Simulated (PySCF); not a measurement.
Geometry relaxation, with input and output: C₂H₈SSi

The run: geometry relaxation of C₂H₈SSi, SMILES C[SiH2]SC. Method and program: PBE0-D3(BJ)/def2-SVP geometry optimisation, gas phase (PySCF 2.14.0).

It belongs to a series of runs on one base structure; here: H on Si replaced by SCH3.

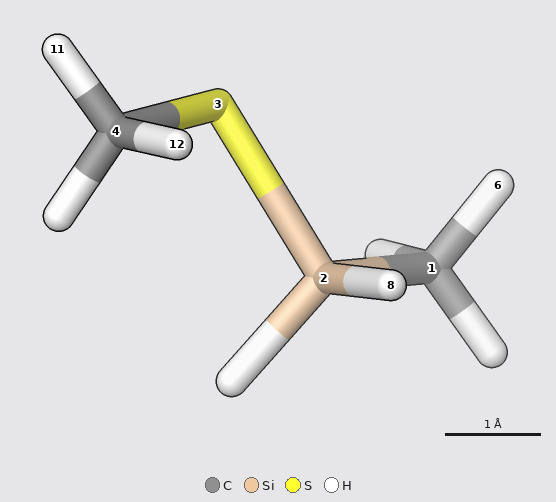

The starting structure (stick view, seen at a tilt; atoms are numbered from 1 in the order of the input). Bond lengths as drawn: C–H 1.06 to 1.12 Å, C–S 1.86 Å, C–Si 1.85 Å, H–Si 1.47 Å and S–Si 2.14 Å.

Input file
```
{"job": {"xc": "PBE0", "basis": "def2-SVP", "d3": "d3bj", "grid": 1, "shake": 0.01, "kind": "geom"}, "charge": 0, "multiplicity": 1}
C     -2.250680     0.147400    -0.153510
Si    -0.545250    -0.563120    -0.318410
S      0.773420     0.806910     0.659850
C      2.404530    -0.055500     0.407090
H     -3.004540    -0.479920    -0.642870
H     -2.333740     1.154740    -0.630320
H     -2.544370     0.290840     0.884000
H     -0.083420    -0.669950    -1.712400
H     -0.410080    -1.850100     0.369600
H      2.330970    -1.036450     0.893660
H      3.134420     0.546060     0.880690
H      2.568440    -0.157250    -0.646420
```

The first line tells a small driver script what to run in PySCF; the rest is the geometry in Å.

Machine: 1 CPU thread, shared host.

Command:
```bash
OMP_NUM_THREADS=1 python <driver script> task.json out
```

The program's output
```
step   0  E = -768.10553276  max force = 0.044557
step   1  E = -768.10983578  max force = 0.005992
step   2  E = -768.11026283  max force = 0.001345
step   3  E = -768.11031246  max force = 0.000461
step   4  E = -768.11034417  max force = 0.000597
step   5  E = -768.11037065  max force = 0.000885
step   6  E = -768.11039256  max force = 0.000704
step   7  E = -768.11041032  max force = 0.000423
step   8  E = -768.11042159  max force = 0.000320
optimisation converged
```

Trajectory as extended XYZ (Å, eV, eV/Å), 9 frames, from step=0 to step=8
```
12
Properties=species:S:1:pos:R:3:forces:R:3 step=0 energy=-20901.21616
C    -2.2507    0.1474   -0.1535   -0.3837   0.7911  -0.6809
Si   -0.5453   -0.5631   -0.3184    0.3379   0.6539   0.3444
S     0.7734    0.8069    0.6599    0.5615   0.1422   0.1311
C     2.4045   -0.0555    0.4071   -2.2912  -0.5597   0.3895
H    -3.0045   -0.4799   -0.6429   -0.0998  -0.2030  -0.0253
H    -2.3337    1.1547   -0.6303    0.2274  -0.4741   0.1334
H    -2.5444    0.2908    0.8840   -0.0258  -0.1174   0.4803
H    -0.0834   -0.6700   -1.7124   -0.0417  -0.2235  -0.4833
H    -0.4101   -1.8501    0.3696   -0.0609  -0.6446   0.0937
H     2.3310   -1.0365    0.8937    0.2596  -0.0644  -0.0370
H     3.1344    0.5461    0.8807    1.1001   0.8093   0.5678
H     2.5684   -0.1573   -0.6464    0.4166  -0.1100  -0.9137
12
Properties=species:S:1:pos:R:3:forces:R:3 step=1 energy=-20901.33325
C    -2.1639    0.1902   -0.1186    0.0357   0.1012   0.1823
Si   -0.3941   -0.4178   -0.1468   -0.1926  -0.1544  -0.1564
S     0.8491    1.0298    0.8293   -0.0454  -0.0302  -0.0968
C     2.4714    0.3001    0.4443    0.2925   0.3081   0.0200
H    -2.8419   -0.5823   -0.4999   -0.0580  -0.1692  -0.0373
H    -2.2816    1.0751   -0.7581    0.0249   0.1141   0.0277
H    -2.4781    0.4439    0.9071   -0.0069   0.0190  -0.0703
H     0.0315   -0.6239   -1.5695    0.1153   0.0728   0.0217
H    -0.2870   -1.7614    0.5097    0.0440   0.0492   0.0729
H     2.5694   -0.7011    0.8755    0.0229  -0.1618   0.0706
H     3.2341    0.9564    0.9085   -0.2036  -0.1932  -0.1706
H     2.6513    0.2522   -0.6434   -0.0287   0.0446   0.1362
12
Properties=species:S:1:pos:R:3:forces:R:3 step=2 energy=-20901.34487
C    -2.1716    0.1916   -0.1141   -0.0111  -0.0014  -0.0105
Si   -0.4037   -0.4238   -0.1675   -0.0421  -0.0692  -0.0611
S     0.8413    1.0281    0.7981    0.0400   0.0204  -0.0156
C     2.4748    0.2976    0.4496    0.0309   0.0148   0.0442
H    -2.8532   -0.5859   -0.4937    0.0093   0.0016   0.0002
H    -2.2905    1.0875   -0.7421    0.0112   0.0089   0.0286
H    -2.4767    0.4417    0.9133    0.0108  -0.0063  -0.0006
H     0.0498   -0.6155   -1.5836    0.0075   0.0198   0.0114
H    -0.2751   -1.7561    0.5068   -0.0023   0.0175   0.0229
H     2.5736   -0.7020    0.8979   -0.0100   0.0069  -0.0061
H     3.2258    0.9590    0.9051   -0.0348  -0.0148  -0.0179
H     2.6658    0.2390   -0.6317   -0.0095   0.0017   0.0045
12
Properties=species:S:1:pos:R:3:forces:R:3 step=3 energy=-20901.34622
C    -2.1711    0.1908   -0.1124   -0.0121  -0.0127  -0.0226
Si   -0.4051   -0.4259   -0.1816    0.0077  -0.0149  -0.0110
S     0.8396    1.0333    0.7772    0.0013   0.0205  -0.0005
C     2.4740    0.2964    0.4546   -0.0149  -0.0237   0.0155
H    -2.8563   -0.5840   -0.4913    0.0020   0.0186  -0.0039
H    -2.2921    1.0933   -0.7301    0.0008   0.0039   0.0113
H    -2.4655    0.4339    0.9195    0.0080  -0.0119   0.0107
H     0.0492   -0.6127   -1.5973   -0.0108  -0.0033  -0.0002
H    -0.2709   -1.7534    0.5002   -0.0003   0.0051   0.0081
H     2.5663   -0.6973    0.9171   -0.0013   0.0099  -0.0063
H     3.2195    0.9635    0.9062    0.0139   0.0139   0.0085
H     2.6728    0.2235   -0.6239    0.0056  -0.0056  -0.0095
12
Properties=species:S:1:pos:R:3:forces:R:3 step=4 energy=-20901.34708
C    -2.1712    0.1897   -0.1114   -0.0035  -0.0083  -0.0121
Si   -0.4059   -0.4261   -0.1983    0.0307   0.0256   0.0173
S     0.8382    1.0423    0.7513   -0.0107   0.0037  -0.0009
C     2.4739    0.2948    0.4619   -0.0300  -0.0250  -0.0047
H    -2.8615   -0.5796   -0.4913   -0.0026   0.0172  -0.0095
H    -2.2964    1.1007   -0.7153   -0.0033   0.0015   0.0017
H    -2.4521    0.4208    0.9270    0.0000  -0.0121   0.0090
H     0.0414   -0.6115   -1.6159   -0.0167  -0.0184  -0.0059
H    -0.2643   -1.7490    0.4903    0.0050  -0.0018  -0.0013
H     2.5574   -0.6901    0.9437    0.0012   0.0039   0.0002
H     3.2156    0.9688    0.9089    0.0230   0.0179   0.0141
H     2.6852    0.2006   -0.6127    0.0069  -0.0040  -0.0080
12
Properties=species:S:1:pos:R:3:forces:R:3 step=5 energy=-20901.34780
C    -2.1707    0.1889   -0.1107    0.0057  -0.0027   0.0067
Si   -0.4050   -0.4235   -0.2161    0.0260   0.0455   0.0260
S     0.8380    1.0546    0.7217   -0.0160  -0.0094  -0.0051
C     2.4729    0.2922    0.4707   -0.0182  -0.0132  -0.0119
H    -2.8660   -0.5730   -0.4953   -0.0033   0.0077  -0.0136
H    -2.3011    1.1101   -0.6976   -0.0023   0.0020  -0.0034
H    -2.4392    0.4034    0.9348   -0.0086  -0.0088   0.0016
H     0.0288   -0.6122   -1.6372   -0.0136  -0.0225  -0.0066
H    -0.2527   -1.7420    0.4785    0.0089  -0.0046  -0.0044
H     2.5441   -0.6818    0.9758    0.0023  -0.0003   0.0036
H     3.2124    0.9728    0.9121    0.0147   0.0071   0.0082
H     2.6987    0.1719   -0.5986    0.0043  -0.0007  -0.0010
12
Properties=species:S:1:pos:R:3:forces:R:3 step=6 energy=-20901.34840
C    -2.1703    0.1890   -0.1105    0.0098   0.0016   0.0205
Si   -0.4033   -0.4184   -0.2295    0.0068   0.0362   0.0175
S     0.8394    1.0671    0.6962   -0.0088  -0.0121  -0.0074
C     2.4717    0.2887    0.4787   -0.0004   0.0007  -0.0100
H    -2.8676   -0.5659   -0.5046    0.0003  -0.0015  -0.0142
H    -2.3043    1.1197   -0.6814    0.0011   0.0027  -0.0033
H    -2.4333    0.3858    0.9400   -0.0128  -0.0041  -0.0058
H     0.0152   -0.6146   -1.6542   -0.0062  -0.0156  -0.0037
H    -0.2390   -1.7331    0.4697    0.0081  -0.0028  -0.0019
H     2.5302   -0.6751    1.0043    0.0009  -0.0038   0.0041
H     3.2115    0.9733    0.9149    0.0012  -0.0032   0.0009
H     2.7099    0.1450   -0.5852   -0.0001   0.0020   0.0033
12
Properties=species:S:1:pos:R:3:forces:R:3 step=7 energy=-20901.34888
C    -2.1701    0.1901   -0.1110    0.0073   0.0040   0.0218
Si   -0.4016   -0.4123   -0.2354   -0.0112   0.0085   0.0025
S     0.8425    1.0773    0.6792    0.0024  -0.0049  -0.0061
C     2.4709    0.2849    0.4841    0.0126   0.0085  -0.0037
H    -2.8653   -0.5593   -0.5192    0.0038  -0.0064  -0.0111
H    -2.3045    1.1284   -0.6694    0.0038   0.0034  -0.0006
H    -2.4371    0.3710    0.9414   -0.0110  -0.0007  -0.0081
H     0.0045   -0.6179   -1.6627    0.0016  -0.0037  -0.0002
H    -0.2271   -1.7240    0.4671    0.0032   0.0014   0.0031
H     2.5186   -0.6721    1.0232   -0.0008  -0.0040   0.0017
H     3.2128    0.9699    0.9169   -0.0087  -0.0086  -0.0038
H     2.7167    0.1253   -0.5758   -0.0030   0.0027   0.0044
12
Properties=species:S:1:pos:R:3:forces:R:3 step=8 energy=-20901.34919
C    -2.1703    0.1920   -0.1124    0.0015   0.0046   0.0109
Si   -0.4008   -0.4075   -0.2337   -0.0164  -0.0153  -0.0078
S     0.8460    1.0832    0.6731    0.0092   0.0041  -0.0026
C     2.4709    0.2815    0.4860    0.0131   0.0084   0.0009
H    -2.8602   -0.5539   -0.5362    0.0045  -0.0051  -0.0054
H    -2.3014    1.1356   -0.6631    0.0040   0.0025   0.0026
H    -2.4484    0.3616    0.9388   -0.0049   0.0000  -0.0055
H    -0.0001   -0.6211   -1.6616    0.0055   0.0047   0.0022
H    -0.2215   -1.7170    0.4721   -0.0024   0.0043   0.0065
H     2.5118   -0.6735    1.0293   -0.0014  -0.0023  -0.0007
H     3.2153    0.9641    0.9183   -0.0097  -0.0073  -0.0037
H     2.7190    0.1163   -0.5725   -0.0030   0.0014   0.0026
```

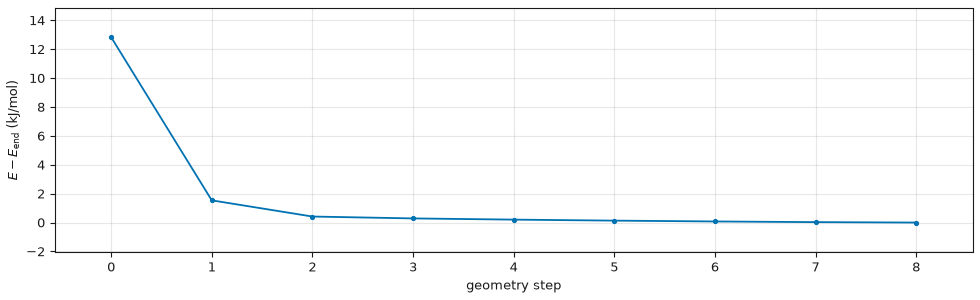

Progress of the relaxation, step by step (steps are counted from 0).

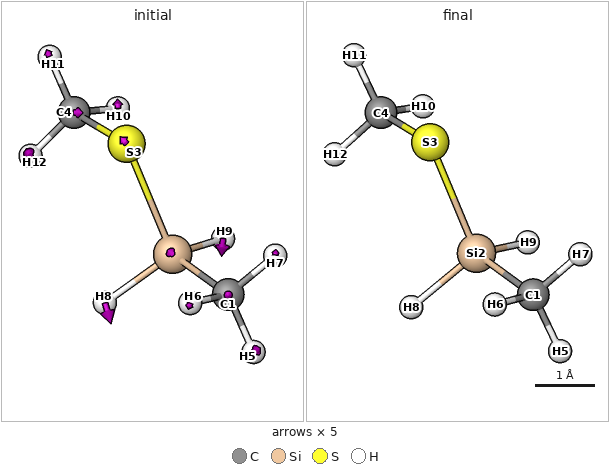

Before (left) and after (right) the relaxation, at one scale (ball-and-stick view, seen at a tilt). The pink arrows give the displacements, magnified 5 times. The energy falls by 12.8 kJ/mol in 8 geometry steps. Largest force component: 2.3 eV/Å at the start, 0.016 eV/Å at the end. The atom that moves furthest after the best rigid fit is H8 (0.080 Å). By element the largest moves are H 0.080 Å, C 0.038 Å, S 0.037 Å, Si 0.036 Å. Distances before and after: C4–H11 1.058 → 1.099 Å, S3–C4 1.862 → 1.822 Å, C4–H12 1.071 → 1.100 Å, Si2–H8 1.472 → 1.498 Å. Among the angles that change: H11–C4–H12 112.9° → 108.6°, S3–C4–H10 107.2° → 111.4°, S3–Si2–H8 106.6° → 110.3°. (Atoms are counted from 1 in the order of the input.)

Key numbers

| quantity | value |
| --- | --- |
| outcome | converged |
| total energy | −768.110422 hartree |
| dipole moment | 0.92 D |
| point group | C1 |
| wall time | 53 s |
| peak memory | 0.42 GiB |

Hardware: one thread of Arm Neoverse N1. The machine was shared with other jobs.
